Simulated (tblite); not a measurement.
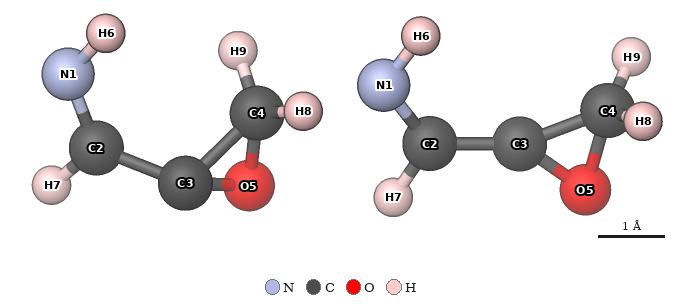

Two geometries of C3H4NO (multiplicity 2), drawn at one scale. One is the start of a relaxation, the other its converged end. Style: ball-and-stick. Shown at a tilt.

Theory: GFN2-xTB geometry optimisation, gas phase in tblite 0.8.0. 

**Which geometry has the lower energy?**

The right one is the relaxed one. H9 moves most after the best rigid fit: 0.83 Å. Largest moves by element: H 0.83 Å, C 0.71 Å, N 0.46 Å, O 0.10 Å. Some distances before and after: C2–C3 1.473 → 1.373 Å, C3–C4 1.528 → 1.438 Å, C4–O5 1.389 → 1.442 Å, C3–O5 1.379 → 1.335 Å. Bond angles that change, for instance: C2–C3–C4 112.7° → 155.0°, C2–C3–O5 122.3° → 142.5°, C2–N1–H6 123.2° → 113.6°. The energy falls by 84.9 kJ/mol in 39 geometry steps. Cost: 0.09 s on 1 thread of Arm Neoverse V2, on a shared host.
